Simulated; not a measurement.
# STM images of Ir(221)

Constant-current images of Ir(221), simulated with LDA, 22 × 8 k-points in the plane, at a sample bias of −1.5 V and +1.5 V. Heights count from the topmost atom.

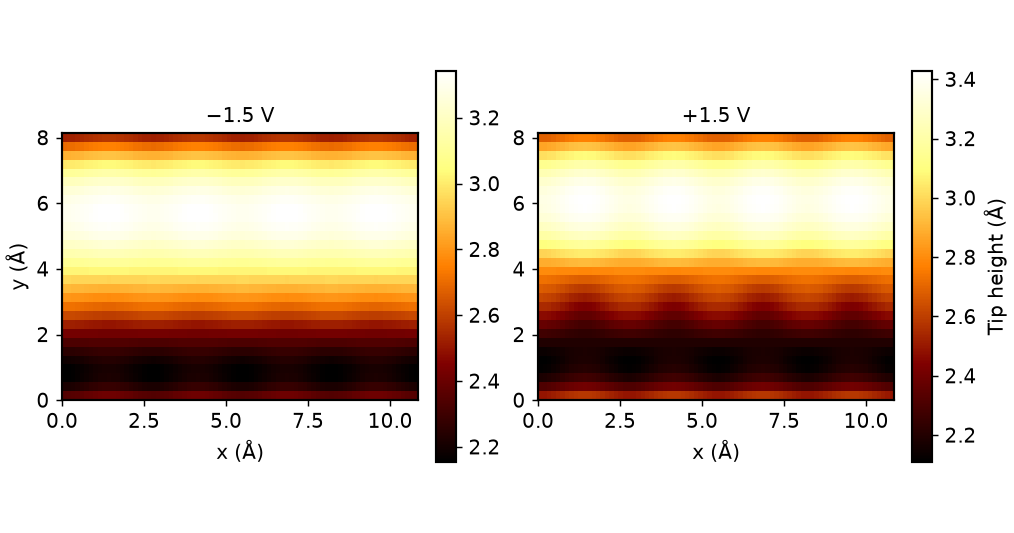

At −1.5 V, where electrons tunnel out of filled states of the sample, the tip stands highest along rows of Ir atoms, the edges of this face's steps, and its height varies by 1.19 Å. At +1.5 V, where electrons tunnel into empty states of the sample, the tip stands highest along rows of Ir atoms, the edges of this face's steps, and its height varies by 1.32 Å. Both polarities show the maximum at the same kind of site. The images rest on the density of states at the tip's centre (Tersoff–Hamann), without a real tip's shape or forces.

Measured cost: 6.7 min on 4 threads of Arm Neoverse V2, shared host (SCF and DOS, LDA, Ir, 15 atoms, k-mesh 22×8×1, cutoff 420 eV).
